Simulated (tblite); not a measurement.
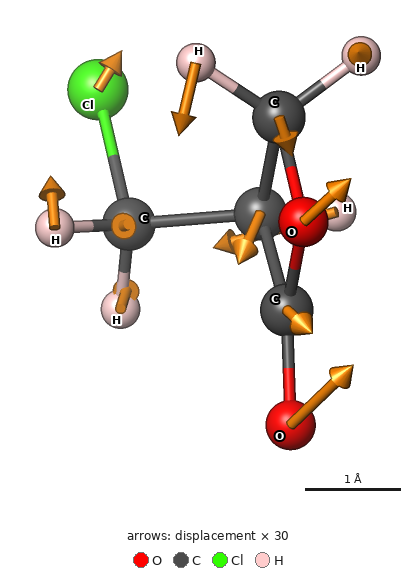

A relaxation of C$_{4}$H$_{5}$ClO$_{2}$. The starting structure is drawn; orange arrows show the displacements, 30 times their true length. The two geometries are superimposed by the best rigid fit.

A ball-and-stick model, seen from a free direction.

Theory: GFN2-xTB geometry optimisation, gas phase (tblite). 

Q: Describe the change and its energy.

A: After 25 geometry steps the energy has fallen by 0.056 eV. The atom that moves furthest after the best rigid fit is an H atom (0.049 Å). By element the largest moves are H 0.049 Å, O 0.036 Å, C 0.024 Å, Cl 0.017 Å. Some distances before and after: C–O 1.214 → 1.186 Å, C–O 1.336 → 1.351 Å, C–O 1.452 → 1.441 Å, C–C 1.548 → 1.538 Å. Bond angles that change, for instance: C–C–H 114.3° → 110.8°.

The GFN2-xTB geometry optimisation behind this (12 atoms in its input) took 0.1 s (wall time) on one thread of Arm Neoverse V2, with a peak memory of 0.18 GiB. The host was shared, so the time is rough.
